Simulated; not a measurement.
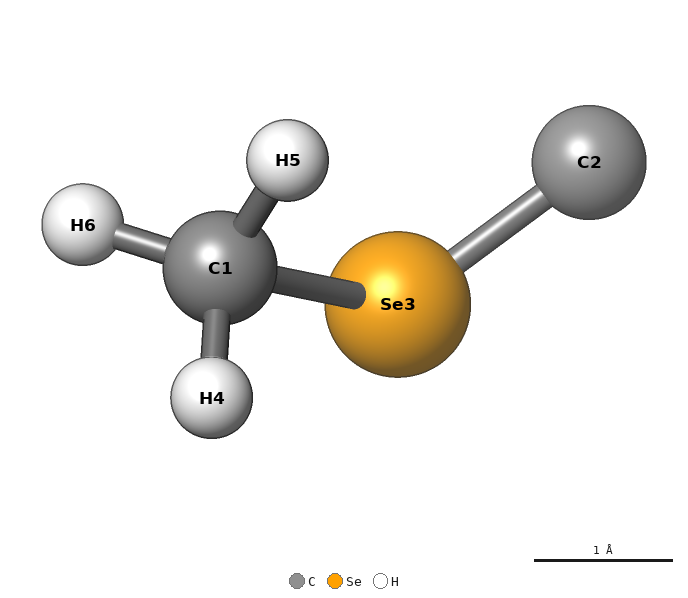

The atoms are numbered. The species has charge −1 and is a spin singlet. Computed geometry: PBE0-D4/def2-TZVPD optimisation. No frequency run is at hand to confirm it as a minimum.

Give the bond lengths.

```tsv
bond	length (Å)
C1–Se3	2.171
C1–H4	1.096
C1–H5	1.092
C1–H6	1.096
C2–Se3	1.728
```

Time and hardware: the PBE0-D4/def2-TZVPD run behind this (6 atoms in its input) took 23 s on 2 threads of Intel Xeon Platinum 8259CL. The host was shared, so the time is rough. The program was a development build.
